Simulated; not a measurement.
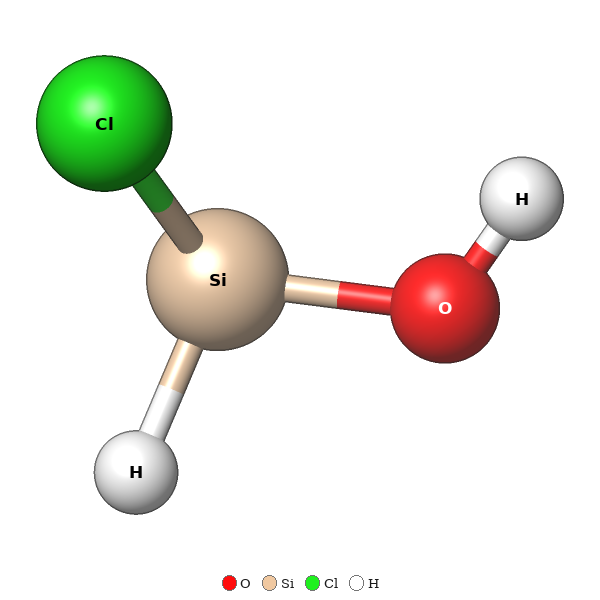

The picture shows a molecular structure as a ball-and-stick model.

The species is neutral and a spin doublet.

> What is the molecular formula?

ClH₂OSi, 5 atoms: 1 chlorine, 2 hydrogen, 1 oxygen and 1 silicon.

> How many bonds of each kind are drawn?

1 O–Si, 1 Cl–Si, 1 O–H, 1 Si–H. Sticks follow a distance rule.

> How many atoms are distinct by symmetry?

5: 1 O, 1 Si, 1 Cl, 1 H, 1 H.

> Which point group does it belong to?

C1.

The parts below concern this one geometry. Atoms keep their numbers from picture to picture. Computed geometry: PBE0-D4/def2-TZVP optimisation. No frequency run is at hand to confirm it as a minimum.

### Geometry

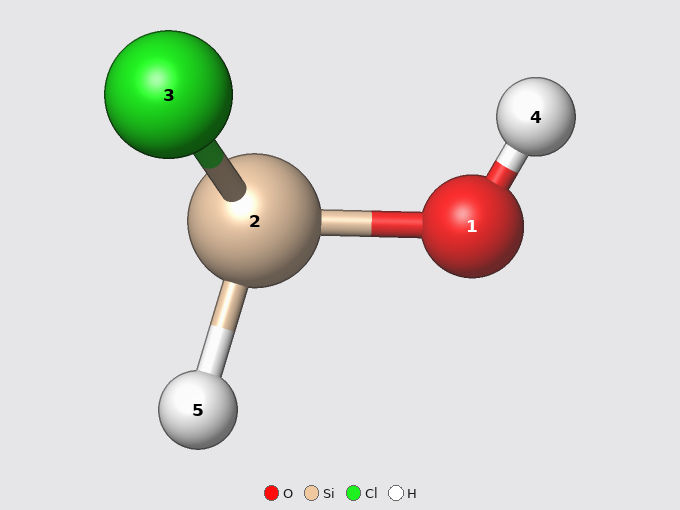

No frequency run is at hand to confirm it as a minimum.

Give these bond angles: Si2–O1–H4, O1–Si2–Cl3, O1–Si2–H5, Cl3–Si2–H5.

```csv
angle,degrees
Si2–O1–H4,118.3
O1–Si2–Cl3,111.1
O1–Si2–H5,105.3
Cl3–Si2–H5,108.3
```

### Electronic properties

No frequency run is at hand to confirm it as a minimum. Level of theory: UHF-CCSD(T), frozen core/def2-TZVPP.

> What is the ⟨S²⟩ of the determinant?

0.755.

> Estimate the T1 diagnostic.

0.014.

### Dipole moment

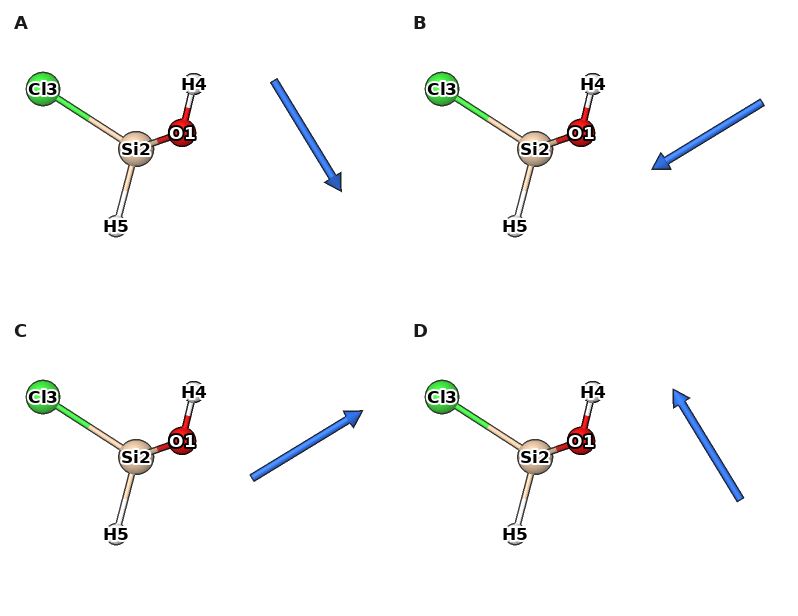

The same molecule four times, each with an arrow. No frequency run is at hand to confirm it as a minimum. Method: UKS PBE0-D4/def2-TZVP.

> Which arrow points along the dipole moment, from the negative to the positive end?

C. The dipole moment is 1.29 D; it points from the side of H5 to the side of H4 (the outermost atoms at the two ends).

### Charges

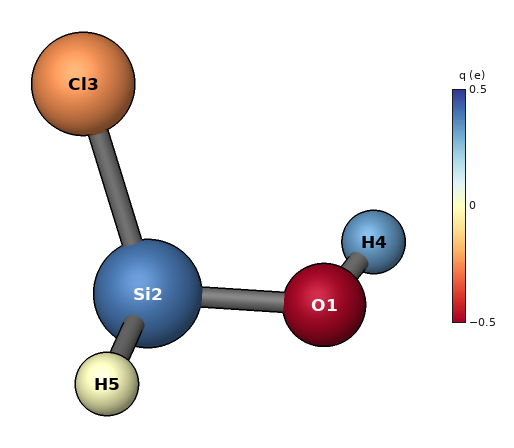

Atoms are coloured by their Mulliken charges. No frequency run is at hand to confirm it as a minimum. Method: UKS PBE0-D4/def2-TZVP.

> Which atom carries the highest charge (most positive or least negative)?

Si2 (0.39 e).

> And the lowest?

O1 (−0.48 e).

Give the Mulliken charges atom by atom.

```tsv
atom	value (e)
O1	−0.48
Si2	0.39
Cl3	−0.24
H4	0.33
H5	0.00
```

Mulliken values depend strongly on the basis set and can even reverse the polarity of a bond.

Wall times with 5 atoms in the input: PBE0-D4/def2-TZVP, 26 s; CCSD(T)/def2-TZVPP, 50 s. They ran on 2 threads of Arm Neoverse V2. Launch command: `dft run in.yaml --threads 2 --pin off --events-out ev --progress --plain --max-ram 4352MiB`. This isn't a like-for-like benchmark. The hosts were shared, and the program was a development build.
